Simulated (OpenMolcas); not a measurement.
## How methods differ on SiH2O2 (SMILES O[Si]O)

SiH2O2 has 5 atoms, charge 0, and is taken as a singlet. SMILES: `O[Si]O`. The coordinates come from a PBE0-D4/def2-TZVP relaxation. This is one conformer, not always the lowest.

```xyz
5

O    -1.4432   -0.1056   -0.2750
Si   -0.2120   -0.7913    0.5677
O     1.0360    0.1875    0.0686
H    -1.2319    0.6489   -0.8361
H     1.9011   -0.0131    0.4334
```

Each level gives the energy change with the O3–H5 bond stretched from 0.960 to 1.440 Å (eV). The values are calculated.

| level | kind | program | value (eV) | less CCSD(T)/aug-cc-pVDZ | CPU time (all runs) |
| --- | --- | --- | --- | --- | --- |
| HF/aug-cc-pVDZ (restricted) | Hartree–Fock | OpenMolcas | 2.93 | +0.66 | 18 s |
| SVWN5/aug-cc-pVDZ (restricted) | LDA | OpenMolcas | 2.13 | -0.14 | 43 s |
| BLYP/aug-cc-pVDZ (restricted) | GGA | OpenMolcas | 2.06 | -0.21 | 61 s |
| PBE/aug-cc-pVDZ (restricted) | GGA | OpenMolcas | 2.12 | -0.15 | 63 s |
| M06-L/aug-cc-pVDZ (restricted) | meta-GGA | OpenMolcas | 2.37 | +0.10 | 71 s |
| B3LYP/aug-cc-pVDZ (restricted) | global hybrid | OpenMolcas | 2.32 | +0.05 | 58 s |
| BHLYP/aug-cc-pVDZ (restricted) | global hybrid | OpenMolcas | 2.62 | +0.35 | 57 s |
| B2PLYP/aug-cc-pVDZ (restricted) | double hybrid | OpenMolcas | 2.32 | +0.05 | 48 s |
| MP2/aug-cc-pVDZ (restricted) | perturbation theory | OpenMolcas | 2.31 | +0.04 | 16 s |
| CCSD(T)/aug-cc-pVDZ (restricted) | coupled cluster or CI | OpenMolcas | 2.27 | 0.00 | 84 s |

Differences are taken from CCSD(T)/aug-cc-pVDZ (restricted) for orientation; it has basis-set and higher-order errors of its own. The first shape isn't each level's own minimum. The values span 2.06 to 2.93 eV. CPU times are rough (shared hosts, several kinds of processor): they show what a rung costs within a factor of a few.

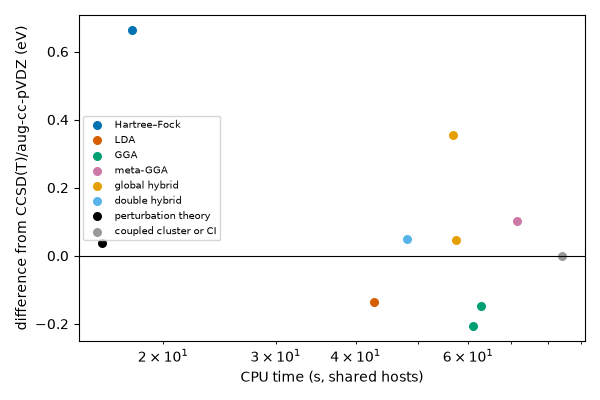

Difference from CCSD(T)/aug-cc-pVDZ against processor time, one point a level.

Hardware for the timed runs behind this: one thread of AMD EPYC 7R43 (Zen 3) or AMD EPYC 9R45 (Zen 5). The machines were shared with other jobs.
